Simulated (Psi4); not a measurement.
# UBOP/def2-SV(P) (core potential) run of SnCl2 (SMILES [Cl][Sn][Cl])

Aim: the energy change on altering one bond length of SnCl2 at UBOP/def2-SV(P) (core potential), from 2 runs. 

Program for the calculation: Psi4 1.11.

4 further runs of the same task are left out: 1 that didn't finish, 3 set aside as unsound or not needed.

### Step 1. The system as given

The species is SnCl2 (3 atoms), meant as a singlet with charge 0. As SMILES, `[Cl][Sn][Cl]`. The shape comes from GFN2-xTB, which is rough for such elements, and wasn't checked as a minimum.

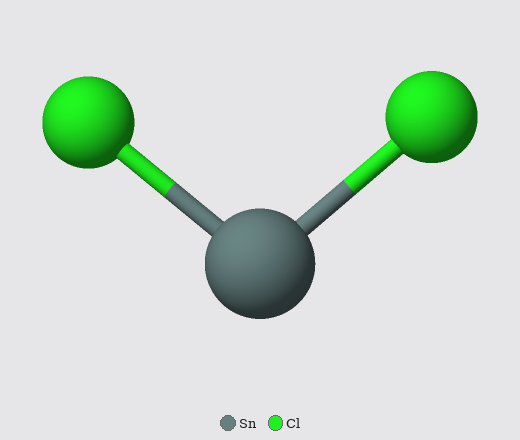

Viewed from a chosen angle; tin teal, chlorine green.

### Step 2. Energy and one-electron properties at UBOP/def2-SV(P) (core potential)

Input file calc.in:

```
memory 1600 mb

molecule geom {
  0 1
  Sn     0.004910    -0.007160    -1.023740
  Cl     1.812600    -0.019020     0.521020
  Cl    -1.817510     0.026180     0.502720
  symmetry c1
}

set reference uks
set scf_type pk

E, wfn = energy("bop/def2-SV(P)", return_wfn=True)
oeprop(wfn, "LOWDIN_CHARGES", "ESP_AT_NUCLEI", "WIBERG_LOWDIN_INDICES", "MAYER_INDICES", "MULLIKEN_CHARGES")
```

Started as:

```console
$ psi4 calc.in calc.out -n 1
```

calc.out:

```text
Psi4 1.11 release

   => Loading Basis Set <=

    Name: DEF2-SV(P)
    Role: ORBITAL
    Keyword: BASIS

    !!!  WARNING: ECP capability is in beta. Please check occupations closely.  !!!

         ---------------------------------------------------------
                                   SCF
                              UKS Reference
                        1 Threads,   1525 MiB Core
         ---------------------------------------------------------

  ==> Geometry <==

    Molecular point group: c1
    Full point group: Cs

    Geometry (in Angstrom), charge = 0, multiplicity = 1:

       Center              X                  Y                   Z               Mass
    ------------   -----------------  -----------------  -----------------  -----------------
         SN          -0.002762481433    -0.565737851974     0.000000000000   119.902201630000
         CL          -1.810459656759     0.979059278920    -0.000000000000    34.968852682000
         CL           1.819931732059     0.960758839049    -0.000000000000    34.968852682000

  Running in c1 symmetry.

  Rotational constants: A =      0.16183  B =      0.07315  C =      0.05038 [cm^-1]
  Rotational constants: A =   4851.46719  B =   2193.04665  C =   1510.32337 [MHz]
  Nuclear repulsion =  208.601236606419718

  Charge       = 0
  Multiplicity = 1
  Electrons    = 56
  Nalpha       = 28
  Nbeta        = 28

  ==> Algorithm <==

  SCF Algorithm Type is PK.
  DIIS enabled.
  MOM disabled.
  Fractional occupation disabled.
  Guess Type is SAD.
  Energy threshold   = 1.00e-06
  Density threshold  = 1.00e-06
  Integral threshold = 1.00e-12

  ==> Primary Basis <==

  Basis Set: DEF2-SV(P)
    Blend: DEF2-SV(P)
    Number of shells: 26
    Number of basis functions: 62
    Number of Cartesian functions: 66
    Spherical Harmonics?: true
    Max angular momentum: 2

  Core potential: DEF2-SV(P)
    Number of shells: 4
    Number of ECP primitives: 18
    Number of ECP core electrons: 28
    Max angular momentum: 3

  ==> DFT Potential <==

   => LibXC <=

    Version 7.1.2

   => Composite Functional: BOP <=

    BOP GGA Exchange-Correlation Functional

    Deriv               =              1
    GGA                 =           TRUE
    Meta                =          FALSE

    Exchange Hybrid     =          FALSE
    MP2 Hybrid          =          FALSE

   => Exchange Functionals <=

    1.0000     XC_GGA_X_B88

   => Correlation Functionals <=

    1.0000   XC_GGA_C_OP_B88

   => LibXC Density Thresholds  <==

    XC_GGA_C_OP_B88:  1.00E-14
    XC_GGA_X_B88:  1.00E-15

   => Molecular Quadrature <=

    Radial Scheme          =       TREUTLER
    Pruning Scheme         =           NONE
    Nuclear Scheme         =       TREUTLER

    Blocking Scheme        =         OCTREE
    BS radius alpha        =              1
    Pruning alpha          =              1
    Radial Points          =             75
    Spherical Points       =            302
    Total Points           =          63097
    Total Blocks           =            551
    Max Points             =            256
    Max Functions          =             57
    Weights Tolerance      =       1.00E-15

  ==> Integral Setup <==

  Using in-core PK algorithm.
   Calculation information:
      Number of atoms:                   3
      Number of AO shells:              26
      Number of primitives:             59
      Number of atomic orbitals:        66
      Number of basis functions:        62

      Integral cutoff                 1.00e-12
      Number of threads:                 1

  Performing in-core PK
  Using 3816162 doubles for integral storage.
  We computed 53150 shell quartets total.
  Whereas there are 61776 unique shell quartets.

  ==> DiskJK: Disk-Based J/K Matrices <==

    J tasked:                  Yes
    K tasked:                   No
    wK tasked:                  No
    Memory [MiB]:             1057
    Schwarz Cutoff:          1E-12

  Cached 100.0% of DFT collocation blocks in 0.085 [GiB].

  Minimum eigenvalue in the overlap matrix is 2.9679994900E-02.
  Reciprocal condition number of the overlap matrix is 9.1601646264E-03.
    Using symmetric orthogonalization.

  ==> Pre-Iterations <==

  SCF Guess: Superposition of Atomic Densities via on-the-fly atomic UHF (no occupation information).

   -------------------------
    Irrep   Nso     Nmo
   -------------------------
     A         62      62
   -------------------------
    Total      62      62
   -------------------------

  ==> Iterations <==

                        Total Energy        Delta E     RMS |[F,P]|

   @UKS iter SAD: -1133.14877419271011   -1.13315e+03   0.00000e+00
   @UKS iter   1: -1134.33404068967275   -1.18527e+00   6.44971e-03 ADIIS/DIIS
   @UKS iter   2: -1134.33279600169885    1.24469e-03   6.34216e-03 ADIIS/DIIS
   @UKS iter   3: -1134.40427858999738   -7.14826e-02   1.75040e-03 ADIIS/DIIS
   @UKS iter   4: -1134.41364059368834   -9.36200e-03   2.44072e-04 ADIIS/DIIS
   @UKS iter   5: -1134.41376174606239   -1.21152e-04   6.25436e-05 DIIS
   @UKS iter   6: -1134.41377091584582   -9.16978e-06   1.76307e-05 DIIS
   @UKS iter   7: -1134.41377194258735   -1.02674e-06   2.41553e-06 DIIS
   @UKS iter   8: -1134.41377195894461   -1.63573e-08   4.71673e-07 DIIS
  Energy and wave function converged.

  ==> Post-Iterations <==

   Electrons on quadrature grid:
      Nalpha   =   28.0000009236 ; deviation = 9.236e-07
      Nbeta    =   28.0000009236 ; deviation = 9.236e-07
      Ntotal   =   56.0000018472 ; deviation = 1.847e-06

   @Spin Contamination Metric:  -2.131628207E-14
   @S^2 Expected:                0.000000000E+00
   @S^2 Observed:               -2.131628207E-14
   @S   Expected:                0.000000000E+00
   @S   Observed:                0.000000000E+00

    Orbital Energies [Eh]
    ---------------------

    Alpha Occupied:

       1A   -100.671460     2A   -100.671379     3A     -9.145554
       4A     -9.145476     5A     -6.979766     6A     -6.979697
       7A     -6.975810     8A     -6.975740     9A     -6.973913
      10A     -6.973843    11A     -4.930592    12A     -3.313592
      13A     -3.308528    14A     -3.306121    15A     -0.973990
      16A     -0.971377    17A     -0.970212    18A     -0.969308
      19A     -0.965155    20A     -0.715263    21A     -0.699320
      22A     -0.432555    23A     -0.313311    24A     -0.281171
      25A     -0.279680    26A     -0.261228    27A     -0.250958
      28A     -0.238581

    Alpha Virtual:

      29A     -0.124996    30A     -0.037359    31A     -0.034285
      32A      0.119324    33A      0.191100    34A      0.192551
      35A      0.198831    36A      0.283922    37A      0.290282
      38A      0.294067    39A      0.353815    40A      0.422532
      41A      0.560594    42A      0.619521    43A      0.728503
      44A      0.739712    45A      0.740219    46A      0.741204
      47A      0.744537    48A      0.762736    49A      0.766597
      50A      0.772564    51A      0.779814    52A      0.837733
      53A      0.886634    54A      0.907656    55A      0.921821
      56A      0.957849    57A      1.174253    58A      1.191066
      59A     14.280134    60A     14.574707    61A     14.776332
      62A     51.648349

    Beta Occupied:

       1A   -100.671460     2A   -100.671379     3A     -9.145554
       4A     -9.145476     5A     -6.979766     6A     -6.979697
       7A     -6.975810     8A     -6.975740     9A     -6.973913
      10A     -6.973843    11A     -4.930592    12A     -3.313592
      13A     -3.308528    14A     -3.306121    15A     -0.973990
      16A     -0.971377    17A     -0.970212    18A     -0.969308
      19A     -0.965155    20A     -0.715263    21A     -0.699320
      22A     -0.432555    23A     -0.313311    24A     -0.281171
      25A     -0.279680    26A     -0.261228    27A     -0.250958
      28A     -0.238581

    Beta Virtual:

      29A     -0.124996    30A     -0.037359    31A     -0.034285
      32A      0.119324    33A      0.191100    34A      0.192551
      35A      0.198831    36A      0.283922    37A      0.290282
      38A      0.294067    39A      0.353815    40A      0.422532
      41A      0.560594    42A      0.619521    43A      0.728503
      44A      0.739712    45A      0.740219    46A      0.741204
      47A      0.744537    48A      0.762736    49A      0.766597
      50A      0.772564    51A      0.779814    52A      0.837733
      53A      0.886634    54A      0.907656    55A      0.921821
      56A      0.957849    57A      1.174253    58A      1.191066
      59A     14.280134    60A     14.574707    61A     14.776332
      62A     51.648349

    Final Occupation by Irrep:
              A
    DOCC [    28 ]
    SOCC [     0 ]
    NA   [    28 ]
    NB   [    28 ]

  @UKS Final Energy: -1134.41377195894461

   => Energetics <=

    Nuclear Repulsion Energy =            208.6012366064197181
    One-Electron Energy =               -2063.8714108367798872
    Two-Electron Energy =                 795.3530454216875114
    DFT Exchange-Correlation Energy =     -74.4966431502719217
    Empirical Dispersion Energy =           0.0000000000000000
    VV10 Nonlocal Energy =                  0.0000000000000000
    Total Energy =                      -1134.4137719589446078

  UHF NO Occupations:
  HONO-2 :   26  A 2.0000000
  HONO-1 :   27  A 2.0000000
  HONO-0 :   28  A 2.0000000
  LUNO+0 :   29  A 0.0000000
  LUNO+1 :   30  A 0.0000000
  LUNO+2 :   31  A 0.0000000
  LUNO+3 :   32  A 0.0000000

Computation Completed

Properties will be evaluated at   0.000000,   0.000000,   0.000000 [a0]

Properties computed using the SCF density matrix

 Multipole Moments:

 ------------------------------------------------------------------------------------
     Multipole            Electronic (a.u.)      Nuclear  (a.u.)        Total (a.u.)
 ------------------------------------------------------------------------------------

 L = 1.  Multiply by 2.5417464519 to convert [e a0] to [Debye]
 Dipole X            :         -0.1946107            0.1894463           -0.0051643
 Dipole Y            :        -39.9322052           38.7973534           -1.1348518
 Dipole Z            :          0.0000002           -0.0000000            0.0000002
 Magnitude           :                                                    1.1348635

 ------------------------------------------------------------------------------------

	total time  =          2 seconds =       0.03 minutes

Properties will be evaluated at   0.000000,   0.000000,   0.000000 [a0]
OEProp: No title given, name of density matrix used for the following properties is 'SCF alpha density'

 Electrostatic potentials at the nuclear coordinates:
 ---------------------------------------------
   Center     Electrostatic Potential (a.u.)
 ---------------------------------------------
    1 SN           -22.417314608898
    2 CL           -64.401293007437
    3 CL           -64.401290750535
 ---------------------------------------------
  Mulliken Charges: (a.u.)
   Center  Symbol    Alpha    Beta     Spin     Total
       1    SN    10.71578 10.71578  0.00000  0.56845
       2    CL     8.64213  8.64213 -0.00000 -0.28427
       3    CL     8.64209  8.64209 -0.00000 -0.28418

   Total alpha = 28.00000, Total beta = 28.00000, Total charge = -0.00000

  Lowdin Charges: (a.u.)
   Center  Symbol    Alpha    Beta     Spin     Total
       1    SN    10.89136 10.89136  0.00000  0.21729
       2    CL     8.55436  8.55436 -0.00000 -0.10873
       3    CL     8.55428  8.55428  0.00000 -0.10856

  Total alpha = 28.00000, Total beta = 28.00000, Total charge =  0.00000

  Mayer Bond Indices:

  Total Bond Index:
  Irrep: 1 Size: 3 x 3

                 1                   2                   3

    1     0.00000000000000     1.12096786990678     1.12107871172311
    2     1.12096786990678     0.00000000000000     0.05140871842933
    3     1.12107871172311     0.05140871842933     0.00000000000000

  Alpha Contribution:
  Irrep: 1 Size: 3 x 3

                 1                   2                   3

    1     0.00000000000000     0.56048393495339     0.56053935586155
    2     0.56048393495339     0.00000000000000     0.02570435921466
    3     0.56053935586155     0.02570435921466     0.00000000000000

  Beta Contribution:
  Irrep: 1 Size: 3 x 3

                 1                   2                   3

    1     0.00000000000000     0.56048393495339     0.56053935586156
    2     0.56048393495339     0.00000000000000     0.02570435921466
    3     0.56053935586156     0.02570435921466     0.00000000000000

  Atomic Valences:

 #  #
 Irrep: 1
      1:    2.242046581629890
      2:    1.172376588336106
      3:    1.172487430152436

  Wiberg Bond Indices using Orthogonal Lowdin Orbitals:

  Total Bond Index:
  Irrep: 1 Size: 3 x 3

                 1                   2                   3

    1     0.00000000000000     1.43333189217969     1.43365729916954
    2     1.43333189217969     0.00000000000000     0.07849051795545
    3     1.43365729916954     0.07849051795545     0.00000000000000

  Alpha Contribution:
  Irrep: 1 Size: 3 x 3

                 1                   2                   3

    1     0.00000000000000     0.71666594608984     0.71682864958477
    2     0.71666594608984     0.00000000000000     0.03924525897772
    3     0.71682864958477     0.03924525897772     0.00000000000000

  Beta Contribution:
  Irrep: 1 Size: 3 x 3

                 1                   2                   3

    1     0.00000000000000     0.71666594608984     0.71682864958478
    2     0.71666594608984     0.00000000000000     0.03924525897772
    3     0.71682864958478     0.03924525897772     0.00000000000000

  Atomic Valences:

 #  #
 Irrep: 1
      1:    2.866989191349230
      2:    1.511822410135132
      3:    1.512147817124990

    Psi4 run time: 0:00:01.61
```

Wall time 2.4 s (1 thread of Intel Xeon 6975P-C (Granite Rapids), shared host); peak memory 0.32 GiB.

Atomic charges (e):

| atom | Löwdin | Mulliken |
| --- | --- | --- |
| Sn1 | +0.217 | +0.568 |
| Cl2 | -0.109 | -0.284 |
| Cl3 | -0.109 | -0.284 |

(Part 1 of 2 ends here.)
